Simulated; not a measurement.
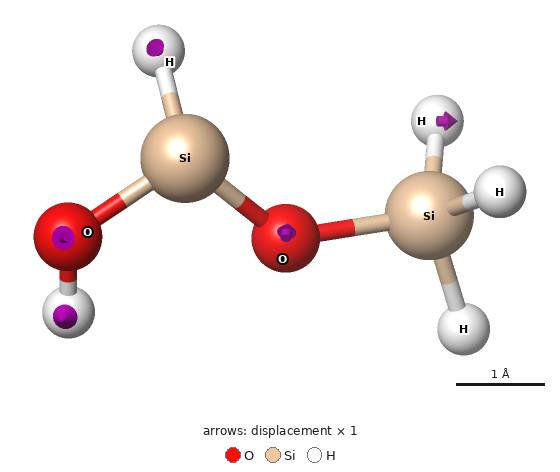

This is a relaxation of Si₂H₅O₂ (multiplicity 2) (coarse preliminary run). The starting structure is drawn; purple arrows show the displacements, at their true length. The two geometries are superimposed by the best rigid fit.

The picture is a ball-and-stick view, seen at a tilt.

The start comes from a force field.

Level of theory: UKS PBE-D4/def2-SVP.

Input
```yaml
crystal:
  periodic: [false, false, false]
  atoms:
    - {symbol: O, position_ang: [-1.627600, 0.274100, 2.133200]}
    - {symbol: Si, position_ang: [-0.147700, 0.238400, 1.497000]}
    - {symbol: O, position_ang: [-0.290000, -0.193200, -0.105700]}
    - {symbol: Si, position_ang: [0.828800, -0.477800, -1.372900]}
    - {symbol: H, position_ang: [-2.384500, 0.215400, 1.450200]}
    - {symbol: H, position_ang: [0.465600, 1.601000, 1.587200]}
    - {symbol: H, position_ang: [1.540800, 0.743100, -1.697000]}
    - {symbol: H, position_ang: [1.742900, -1.549900, -1.007600]}
    - {symbol: H, position_ang: [-0.039800, -0.897500, -2.501600]}
basis:
  gaussian: {orbitals: def2-SVP}
magnetization: {spin_polarized: true, initial_magnetization: 1}
hamiltonian: {xc: pbe, dispersion: d4}
relax: {f_tol: 0.03, max_steps: 200}
```

Run as
```bash
dft run in.yaml --threads 2 --pin off --events-out ev --progress --plain --max-ram 22528MiB --backend cpu
```

### What happened in the run?

The energy falls by 26.6 kJ/mol in 12 accepted moves (14 points after the start). The largest force component goes from 3.5 to 0.03 eV/Å. The line search rejected the trial steps at points 4, 6 of the run, counted from 0. The largest move after the best rigid fit is that of H5, 0.47 Å. Largest moves by element: H 0.47 Å, O 0.38 Å, Si 0.08 Å. Near-neighbour distances that change, for instance: O1–Si2 1.611 → 1.679 Å, Si4–H7 1.450 → 1.505 Å, Si4–H8 1.455 → 1.506 Å, O1–H5 1.021 → 0.974 Å. Among the angles between lasting bonds that change: Si2–O3–Si4 134.3° → 143.2°, O1–Si2–H6 109.4° → 103.8°, O3–Si4–H9 103.1° → 108.2°. Among other motions, groups turn about O1–Si2 by about 70°. The run took about 40 core-seconds on a shared host.

Hardware used: 2 threads of AMD EPYC 7R13. The machine was shared with other jobs. The program was a development build.
